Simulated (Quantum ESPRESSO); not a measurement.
# Bands of 1T-SnSe₂, 2 layers, AA stacking along high-symmetry lines

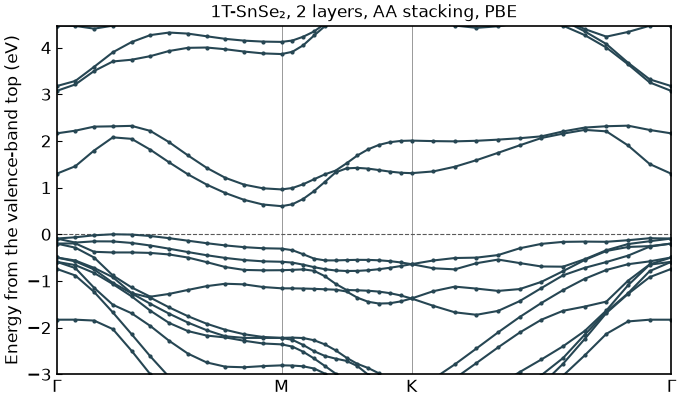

1T-SnSe₂, 2 layers, AA stacking, a = 3.812 Å in the plane. The plot shows bands computed with PBE in Quantum ESPRESSO. Dots are the computed points. Zero is the top of the valence band.

Along this path the valence-band top lies between Γ and M (about 25 % of the way from Γ) and the conduction-band bottom at M. That makes an indirect gap of 0.60 eV. Vertical transitions start at 0.91 eV, at M. Spin–orbit coupling is left out.

| point | highest filled (eV) | lowest empty (eV) | difference (eV) |
| --- | --- | --- | --- |
| Γ | −0.09 | 1.30 | 1.39 |
| M | −0.31 | 0.60 | 0.91 |
| K | −0.64 | 1.31 | 1.95 |

Wall times in the study that this comes from, which may hold more runs than are used here (Quantum ESPRESSO's pw.x, PBE, SnSe2, 6 atoms, cutoff 40 Ry), all on 8 MPI ranks of Arm Neoverse V2, shared host:

| run | k-mesh | wall time |
| --- | --- | --- |
| SCF | 12×12×1 | 24 s |
| bands at fixed density | – | 41 s |

Each time is that of one step. Some steps read the files of earlier runs, which need not all be listed here.

[This study's Quantum ESPRESSO runs used version 7.5.]
